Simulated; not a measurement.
## Nudged elastic band of Na16H (part 1 of 3)

- system: Na16H (defect cell, 17 atoms in the cell)
- method: DFT PBE, scalar-relativistic, plane waves, PAW, no spin polarisation

It belongs to a series of runs on one base structure; here: band between the two ends. Figures and captions count atoms from 1; the log counts them from 0 in places.

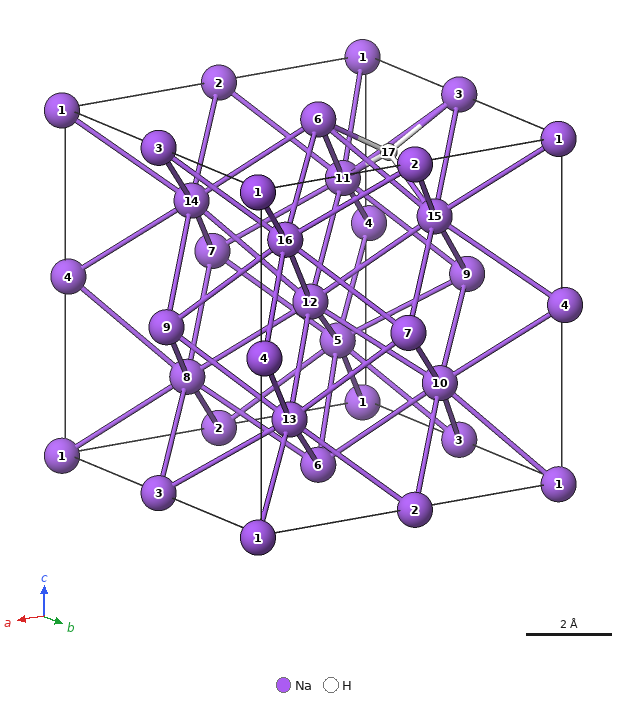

Figure 1. The structure as given in the input (ball-and-stick view of the cell of the calculation, seen at an oblique angle; atoms are numbered from 1 in the order of the input). An atom can appear more than once, as a periodic image.

## The input
```yaml
crystal:
  lattice:
    - [8.46, 0.0, 0.0]
    - [0.0, 8.46, 0.0]
    - [0.0, 0.0, 8.46]
  atoms:
    - { symbol: Na, position: [0.01100751, -1.931e-05, -0.00526089] }
    - { symbol: Na, position: [0.48887873, -1.938e-05, -0.00529033] }
    - { symbol: Na, position: [0.01548972, 0.50006866, 0.00575368] }
    - { symbol: Na, position: [-0.01048774, 6.6e-06, 0.51040803] }
    - { symbol: Na, position: [0.24991392, 0.23953796, 0.26768816] }
    - { symbol: Na, position: [0.4845574, 0.50006827, 0.0059267] }
    - { symbol: Na, position: [0.51040572, 6.48e-06, 0.5104121] }
    - { symbol: Na, position: [0.74998233, 0.23912259, 0.23983609] }
    - { symbol: Na, position: [-0.0107789, 0.50007999, 0.48206079] }
    - { symbol: Na, position: [0.24991402, 0.76065367, 0.26776865] }
    - { symbol: Na, position: [0.2499282, 0.26585872, 0.74436501] }
    - { symbol: Na, position: [0.51055265, 0.50008005, 0.48215667] }
    - { symbol: Na, position: [0.74998223, 0.76094474, 0.23984003] }
    - { symbol: Na, position: [0.75001311, 0.26107905, 0.75516214] }
    - { symbol: Na, position: [0.2499278, 0.73409729, 0.74451198] }
    - { symbol: Na, position: [0.75001307, 0.73901527, 0.75513663] }
    - { symbol: H, position: [0.25007743, 0.49992957, 0.87533967] }
basis:
  ecutwfc: 420.0
kpoints:
  mp_grid: { grid: [2, 2, 2] }
hamiltonian:
  xc: pbe
scf:
  occupations: { method: gaussian, width: 0.15 }
  lower_state_search: "off"
neb:
  images: 5
  f_tol: 0.05
  initial_path: linear
  max_iterations: 40
  optimiser: lbfgs
  spring: 10.0
  final_atoms:
    - { symbol: Na, position: [0.00538147, 5.952e-05, -0.01058814] }
    - { symbol: Na, position: [0.48953456, 3.888e-05, 0.01257412] }
    - { symbol: Na, position: [-0.00454947, 0.50013661, -0.01725467] }
    - { symbol: Na, position: [0.00531854, 6.22e-05, 0.51121248] }
    - { symbol: Na, position: [0.24399703, 0.26125497, 0.25022998] }
    - { symbol: Na, position: [0.51761633, 0.50009025, 0.01061726] }
    - { symbol: Na, position: [0.48953902, 4.08e-05, 0.48818273] }
    - { symbol: Na, position: [0.76200761, 0.24022542, 0.25018043] }
    - { symbol: Na, position: [-0.00533822, 0.50014938, 0.51718735] }
    - { symbol: Na, position: [0.24397595, 0.73885594, 0.25022797] }
    - { symbol: Na, position: [0.25654561, 0.26478451, 0.75075965] }
    - { symbol: Na, position: [0.51737114, 0.50009082, 0.49028316] }
    - { symbol: Na, position: [0.76200888, 0.75991968, 0.25017899] }
    - { symbol: Na, position: [0.73177038, 0.23943442, 0.75055706] }
    - { symbol: Na, position: [0.25641125, 0.73518045, 0.75074628] }
    - { symbol: Na, position: [0.7317354, 0.76070148, 0.75055589] }
    - { symbol: H, position: [0.12704977, 0.50005145, 0.74953666] }
  order_check: true
```

Command:
```bash
dft run input.yaml --threads 2 --pin off --max-ram 5120MiB --backend cpu --events-out ev --progress --plain --runs-dir out
```

## What the program printed
```
Warning: neb: disabling space-group detection — the band's intermediate images generally break the endpoint symmetry, so no spatial operation reduces the k-mesh or symmetrises the density, except that a semilocal band can use its path's symmetry ahead of convergence; time reversal is kept, so that k and −k are solved as one point where they differ and the mesh holds both, and exact exchange and, on two spinor components, a DFT+U term hold to it where the run has them: on two components no moment then forms, and a state that bears one, which a typed moment (crystal.atoms[].spin; refused beside efield: under a hybrid functional) reaches, can lie lower, under hf by electronvolts; crystal.symmetry.detect: false (a key that needs symmetry detection or time reversal refuses this as the deck is read) with time_reversal: false beside it drops time reversal too
Engine: dft, x86_64-unknown-linux-gnu
Pseudopotentials: kind: paw
Pseudopotential: Na, paw, valence charge 9, recommended cutoff 420 eV (normal), Na.paw
Pseudopotential: H, paw, valence charge 1, recommended cutoff 420 eV (normal), H.paw
Functional definition: PBE
  parameter kappa = 0.804
  parameter beta = 0.06672455060314922
  exchange = pbe_x(kappa = kappa, mu = beta*pi^2/3)
  correlation = pbe_c(beta = beta)
parallel-image band execution: 2 concurrent image workers
NEB image 0
Crystal: 17 atoms, lattice volume = 605.496 Å³
Basis set: ecut = 420 eV, 11753 PW (Γ), exchange–correlation on 120×120×120 points (8 copies of the dense FFT grid, shifted against one another)
Bands: 90, of which v1, the nominal top of the filled ones, is band 73 counted from 1 (72 counted from 0)
Symmetry: 1 space group operations
k-points: 8
Non-local potential: Na, projectors of the file, l = 0: 3, l = 1: 2, l = 2: 1
Non-local potential: H, projectors of the file, l = 0: 2, l = 1: 1
PAW form: soft (Blöchl's): semilocal exchange-correlation on the pseudo side does not see the compensation charge
PAW one-centre angular grid: Na, 110 points (default); XC on 64 Gauss nodes
PAW one-centre angular grid: H, 110 points (default); XC on 64 Gauss nodes
Initial density: superposition of atomic densities (neutral atoms: chi_scale 0, normalization atom), corrected by the library's trained network
Initial wavefunctions: pseudopotential atomic-orbital guess
Functional: x = pbe(κ = 0.804, μ = 0.2195149727645171), c = pbe(β = 0.06672455060314922)
SCF iter   1: F=—  HF=-23798.220856 eV  |F-HF|=—  |Δ(HF+E_count)|=         —  Δρ=1.55e-3  dr2=5.50e-2  ethr=1.77e-3  ⟨swp⟩=9.5  Hψ=2854  notcnv=0
preconditioner: auto → Resta (q_TF=auto, 2.150 Å⁻¹)  ε∞=4.1  [insulator: Δε(μ)=0.192 eV  Ē_g=3.507 eV  σ=0.150 eV  W_gap=0.52  n_scr=92 (ndim 8)  ℏωp=6.2 eV  f_vac=0.000  D(μ)=18.14/eV (n_scr^D=122)  ε∞_Penn≈4.1]
SCF iter   2: F=—  HF=-23798.204880 eV  |F-HF|=—  |Δ(HF+E_count)|=   1.60e-2  Δρ=5.79e-4  dr2=8.37e-3  ethr=3.79e-5  ⟨swp⟩=2.9  Hψ=1238  notcnv=0  defer=1
SCF iter   3: F=—  HF=-23798.203559 eV  |F-HF|=—  |Δ(HF+E_count)|=   1.32e-3  Δρ=2.94e-4  dr2=2.08e-3  ethr=5.77e-6  ⟨swp⟩=2.0  Hψ=748  notcnv=0  defer=1
SCF iter   4: F=—  HF=-23798.203145 eV  |F-HF|=—  |Δ(HF+E_count)|=   4.15e-4  Δρ=9.18e-5  dr2=1.30e-4  ethr=1.44e-6  ⟨swp⟩=2.0  Hψ=749  notcnv=0  defer=1
SCF iter   5: F=—  HF=-23798.203117 eV  |F-HF|=—  |Δ(HF+E_count)|=   2.75e-5  Δρ=2.34e-5  dr2=1.21e-5  ethr=9.00e-8  ⟨swp⟩=2.0  Hψ=964  notcnv=0  defer=1
SCF iter   6: F=—  HF=-23798.202926 eV  |F-HF|=—  |Δ(HF+E_count)|=   1.91e-4  Δρ=1.00e-5  dr2=2.11e-6  ethr=8.37e-9  ⟨swp⟩=2.0  Hψ=752  notcnv=0  defer=1
SCF iter   7: F=—  HF=-23798.202926 eV  |F-HF|=—  |Δ(HF+E_count)|=   1.52e-7  Δρ=4.27e-6  dr2=2.81e-7  ethr=1.46e-9  ⟨swp⟩=2.0  Hψ=748  notcnv=0  defer=1
SCF iter   8: F=-23798.202926 eV  HF=-23798.202926 eV  |F-HF|=4.80e-10  |Δ(HF+E_count)|=   6.26e-9  Δρ=9.81e-7  dr2=9.88e-9  ethr=6.90e-11  ⟨swp⟩=4.0  Hψ=2003  notcnv=0
SCF 1 converged in 8 iterations: F = -23798.202926 eV  dr2 = 9.88e-9
  greatest PAW one-centre occupation: 0.999 electrons in one spin orbital (limit 2), on the Na atom at site 1 (counted from 0), in its partial waves of l = 0
NSCF: frozen V_eff on 8 k-points
NEB image 6
SCF iter   1: F=—  HF=-23798.219664 eV  |F-HF|=—  |Δ(HF+E_count)|=         —  Δρ=1.53e-3  dr2=5.27e-2  ethr=1.77e-3  ⟨swp⟩=9.2  Hψ=2905  notcnv=0
preconditioner: auto → Resta (q_TF=auto, 2.150 Å⁻¹)  ε∞=4.1  [insulator: Δε(μ)=0.194 eV  Ē_g=3.507 eV  σ=0.150 eV  W_gap=0.54  n_scr=92 (ndim 8)  ℏωp=6.2 eV  f_vac=0.000  D(μ)=18.21/eV (n_scr^D=122)  ε∞_Penn≈4.1]
SCF iter   2: F=—  HF=-23798.204964 eV  |F-HF|=—  |Δ(HF+E_count)|=   1.47e-2  Δρ=5.71e-4  dr2=8.31e-3  ethr=3.63e-5  ⟨swp⟩=2.6  Hψ=1178  notcnv=0
SCF iter   3: F=—  HF=-23798.203672 eV  |F-HF|=—  |Δ(HF+E_count)|=   1.29e-3  Δρ=2.89e-4  dr2=2.01e-3  ethr=5.73e-6  ⟨swp⟩=2.0  Hψ=745  notcnv=0
SCF iter   4: F=—  HF=-23798.203270 eV  |F-HF|=—  |Δ(HF+E_count)|=   4.02e-4  Δρ=9.15e-5  dr2=1.10e-4  ethr=1.39e-6  ⟨swp⟩=2.0  Hψ=749  notcnv=0
SCF iter   5: F=—  HF=-23798.203240 eV  |F-HF|=—  |Δ(HF+E_count)|=   3.00e-5  Δρ=2.29e-5  dr2=1.01e-5  ethr=7.57e-8  ⟨swp⟩=2.1  Hψ=1114  notcnv=0
SCF iter   6: F=—  HF=-23798.203048 eV  |F-HF|=—  |Δ(HF+E_count)|=   1.92e-4  Δρ=9.32e-6  dr2=1.92e-6  ethr=6.94e-9  ⟨swp⟩=2.0  Hψ=752  notcnv=0
SCF iter   7: F=—  HF=-23798.203048 eV  |F-HF|=—  |Δ(HF+E_count)|=   1.26e-7  Δρ=4.10e-6  dr2=2.84e-7  ethr=1.33e-9  ⟨swp⟩=2.0  Hψ=748  notcnv=0
SCF iter   8: F=-23798.203048 eV  HF=-23798.203048 eV  |F-HF|=7.13e-10  |Δ(HF+E_count)|=   1.40e-8  Δρ=1.01e-6  dr2=1.02e-8  ethr=6.90e-11  ⟨swp⟩=4.0  Hψ=1985  notcnv=0
SCF 2 converged in 8 iterations: F = -23798.203048 eV  dr2 = 1.02e-8
  greatest PAW one-centre occupation: 0.999 electrons in one spin orbital (limit 2), on the Na atom at site 4 (counted from 0), in its partial waves of l = 0
NSCF: frozen V_eff on 8 k-points
NEB end point (image 0): max|allowed force component| = 1.182e-2 eV/Å (the criterion of neb.relax_end_points is 1.000e-2)
NEB end point (image 6): max|allowed force component| = 1.223e-2 eV/Å (the criterion of neb.relax_end_points is 1.000e-2)
NEB image 1
SCF iter   1: F=—  HF=-23798.193662 eV  |F-HF|=—  |Δ(HF+E_count)|=         —  Δρ=1.64e-3  dr2=6.36e-2  ethr=1.77e-3  ⟨swp⟩=10.0  Hψ=2863  notcnv=0
preconditioner: auto → Resta (q_TF=auto, 2.150 Å⁻¹)  ε∞=4.2  [insulator: Δε(μ)=0.187 eV  Ē_g=3.502 eV  σ=0.150 eV  W_gap=0.52  n_scr=92 (ndim 8)  ℏωp=6.2 eV  f_vac=0.000  D(μ)=18.16/eV (n_scr^D=122)  ε∞_Penn≈4.2]
SCF iter   2: F=—  HF=-23798.175125 eV  |F-HF|=—  |Δ(HF+E_count)|=   1.85e-2  Δρ=6.03e-4  dr2=9.08e-3  ethr=4.38e-5  ⟨swp⟩=3.0  Hψ=1293  notcnv=0
SCF iter   3: F=—  HF=-23798.173621 eV  |F-HF|=—  |Δ(HF+E_count)|=   1.50e-3  Δρ=3.08e-4  dr2=2.29e-3  ethr=6.26e-6  ⟨swp⟩=2.0  Hψ=743  notcnv=0
SCF iter   4: F=—  HF=-23798.173157 eV  |F-HF|=—  |Δ(HF+E_count)|=   4.65e-4  Δρ=9.62e-5  dr2=1.45e-4  ethr=1.58e-6  ⟨swp⟩=2.0  Hψ=751  notcnv=0
SCF iter   5: F=—  HF=-23798.173135 eV  |F-HF|=—  |Δ(HF+E_count)|=   2.18e-5  Δρ=2.44e-5  dr2=1.09e-5  ethr=9.98e-8  ⟨swp⟩=2.9  Hψ=1223  notcnv=0
[...]
  greatest PAW one-centre occupation: 0.999 electrons in one spin orbital (limit 2), on the Na atom at site 0 (counted from 0), in its partial waves of l = 0
NEB image 2
preconditioner: auto → Resta (q_TF=auto, 2.150 Å⁻¹)  ε∞=4.2  [insulator: Δε(μ)=0.184 eV  Ē_g=3.499 eV  σ=0.150 eV  W_gap=0.52  n_scr=92 (ndim 8)  ℏωp=6.2 eV  f_vac=0.000  D(μ)=18.15/eV (n_scr^D=122)  ε∞_Penn≈4.2]
NEB image 3
preconditioner: auto → Resta (q_TF=auto, 2.150 Å⁻¹)  ε∞=4.2  [insulator: Δε(μ)=0.183 eV  Ē_g=3.497 eV  σ=0.150 eV  W_gap=0.52  n_scr=92 (ndim 8)  ℏωp=6.2 eV  f_vac=0.000  D(μ)=18.15/eV (n_scr^D=122)  ε∞_Penn≈4.2]
NEB image 4
preconditioner: auto → Resta (q_TF=auto, 2.150 Å⁻¹)  ε∞=4.2  [insulator: Δε(μ)=0.185 eV  Ē_g=3.499 eV  σ=0.150 eV  W_gap=0.52  n_scr=92 (ndim 8)  ℏωp=6.2 eV  f_vac=0.000  D(μ)=18.18/eV (n_scr^D=122)  ε∞_Penn≈4.2]
NEB image 5
preconditioner: auto → Resta (q_TF=auto, 2.150 Å⁻¹)  ε∞=4.2  [insulator: Δε(μ)=0.190 eV  Ē_g=3.503 eV  σ=0.150 eV  W_gap=0.53  n_scr=92 (ndim 8)  ℏωp=6.2 eV  f_vac=0.000  D(μ)=18.21/eV (n_scr^D=122)  ε∞_Penn≈4.2]
NEB iter   1: max|band force component| = 1.393e-1 eV/Å  barrier→ = 0.0926 eV  barrier← = 0.0928 eV  CI = image 3  Δτ_max = 0.0021 Å  (56 SCF iters)
NEB image 1
Initial density: handed on by an earlier stage of this run
Initial wavefunctions: those handed on with the density
preconditioner: auto → Resta (q_TF=auto, 2.150 Å⁻¹)  ε∞=4.1  [insulator: Δε(μ)=0.197 eV  Ē_g=3.525 eV  σ=0.150 eV  W_gap=0.56  n_scr=92 (ndim 8)  ℏωp=6.2 eV  f_vac=0.000  D(μ)=18.51/eV (n_scr^D=146)  ε∞_Penn≈4.1]
NEB image 2
preconditioner: auto → Resta (q_TF=auto, 2.150 Å⁻¹)  ε∞=4.1  [insulator: Δε(μ)=0.197 eV  Ē_g=3.522 eV  σ=0.150 eV  W_gap=0.56  n_scr=92 (ndim 8)  ℏωp=6.2 eV  f_vac=0.000  D(μ)=18.53/eV (n_scr^D=146)  ε∞_Penn≈4.1]
NEB image 3
preconditioner: auto → Resta (q_TF=auto, 2.150 Å⁻¹)  ε∞=4.1  [insulator: Δε(μ)=0.197 eV  Ē_g=3.521 eV  σ=0.150 eV  W_gap=0.57  n_scr=92 (ndim 8)  ℏωp=6.2 eV  f_vac=0.000  D(μ)=18.53/eV (n_scr^D=146)  ε∞_Penn≈4.1]
NEB image 4
NEB image 5
preconditioner: auto → Resta (q_TF=auto, 2.150 Å⁻¹)  ε∞=4.1  [insulator: Δε(μ)=0.197 eV  Ē_g=3.525 eV  σ=0.150 eV  W_gap=0.56  n_scr=92 (ndim 8)  ℏωp=6.2 eV  f_vac=0.000  D(μ)=18.53/eV (n_scr^D=146)  ε∞_Penn≈4.1]
NEB iter   2: max|band force component| = 1.352e-1 eV/Å  barrier→ = 0.0919 eV  barrier← = 0.0920 eV  CI = image 3  Δτ_max = 0.1183 Å  (15 SCF iters)
[... from here on the SCF iterations and repeated set-up lines of each step are left out, up to the last step ...]
NEB image 1
NEB image 2
NEB image 3
NEB image 4
NEB image 5
NEB iter   3: max|band force component| = 2.537e-1 eV/Å  barrier→ = 0.0671 eV  barrier← = 0.0672 eV  CI = image 3  Δτ_max = 0.0051 Å  (35 SCF iters)
NEB image 1
NEB image 2
NEB image 3
NEB image 4
NEB image 5
NEB iter   4: max|band force component| = 1.893e-1 eV/Å  barrier→ = 0.0669 eV  barrier← = 0.0671 eV  CI = image 3  Δτ_max = 0.0215 Å  (17 SCF iters)
NEB image 1
NEB image 2
NEB image 3
NEB image 4
NEB image 5
NEB iter   5: max|band force component| = 9.036e-2 eV/Å  barrier→ = 0.0657 eV  barrier← = 0.0659 eV  CI = image 3  Δτ_max = 0.0080 Å  (27 SCF iters)
NEB image 1
NEB image 2
NEB image 3
NEB image 4
NEB image 5
NEB iter   6: max|band force component| = 6.572e-2 eV/Å  barrier→ = 0.0646 eV  barrier← = 0.0647 eV  CI = image 3  Δτ_max = 0.0206 Å  (22 SCF iters)
NEB image 1
NEB image 2
NEB image 3
NEB image 4
NEB image 5
NEB iter   7: max|band force component| = 1.015e-1 eV/Å  barrier→ = 0.0611 eV  barrier← = 0.0613 eV  CI = image 3  Δτ_max = 0.0017 Å  (30 SCF iters)
NEB image 1
NEB image 2
NEB image 3
NEB image 4
NEB image 5
NEB iter   8: max|band force component| = 7.986e-2 eV/Å  barrier→ = 0.0610 eV  barrier← = 0.0612 eV  CI = image 3  Δτ_max = 0.0135 Å  (15 SCF iters)
NEB image 1
NEB image 2
NEB image 3
NEB image 4
NEB image 5
NEB iter   9: max|band force component| = 5.704e-2 eV/Å  barrier→ = 0.0594 eV  barrier← = 0.0595 eV  CI = image 3  Δτ_max = 0.0104 Å  (26 SCF iters)
NEB image 1
NEB image 2
NEB image 3
NEB image 4
NEB image 5
NEB iter  10: max|band force component| = 9.780e-2 eV/Å  barrier→ = 0.0576 eV  barrier← = 0.0577 eV  CI = image 3  Δτ_max = 0.0019 Å  (23 SCF iters)
NEB image 1
NEB image 2
NEB image 3
NEB image 4
NEB image 5
NEB iter  11: max|band force component| = 7.706e-2 eV/Å  barrier→ = 0.0575 eV  barrier← = 0.0576 eV  CI = image 3  Δτ_max = 0.0142 Å  (17 SCF iters)
NEB image 1
NEB image 2
NEB image 3
NEB image 4
NEB image 5
```

Run time: the PBE path search behind this (17 atoms in its input) took 18 min of wall time on 2 threads of Intel Xeon Platinum 8259CL (Skylake/Cascade Lake), with a peak memory of 2.2 GiB. The host was shared, and the program was a development build.
